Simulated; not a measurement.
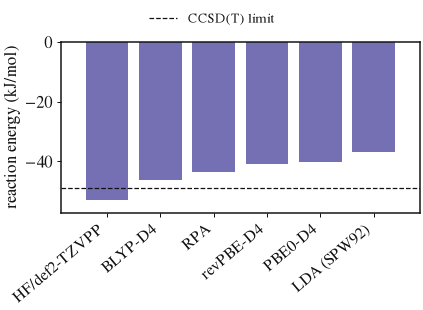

Electronic reaction energy of AlSiNH₆O ([NH2][Al]([OH])[SiH3]) + H₂S₂ (SS) → SiH₄S₂ ([SiH3]SS) + AlNH₄O ([NH2][AlH][OH]) (SMILES in brackets) at several levels (functionals in def2-TZVPP unless a basis is named), isolated molecules at PBE0-D4 triple-zeta geometries, minima by their frequencies, no zero-point or thermal terms. The line is frozen-core CCSD(T) at the basis limit (MP2 extrapolated from triple and quadruple zeta, plus CCSD(T) less MP2 in a smaller set). RPA holds a correlation term that converges slowly with the basis, so part of the distance to the limit is basis error.

Which level comes closest to the line (CCSD(T) limit), and which misses most?

Closest BLYP-D4 (−46.2 kJ/mol), against −49.0 kJ/mol; farthest LDA (SPW92) (−37.0 kJ/mol).

Give the values.

| level | kJ/mol | less CCSD(T) limit |
| --- | --- | --- |
| HF/def2-TZVPP | −52.9 | −3.9 |
| BLYP-D4 | −46.2 | 2.8 |
| RPA | −43.4 | 5.6 |
| revPBE-D4 | −40.9 | 8.1 |
| PBE0-D4 | −40.3 | 8.7 |
| LDA (SPW92) | −37.0 | 12.0 |
| CCSD(T) limit | −49.0 | 0.0 |
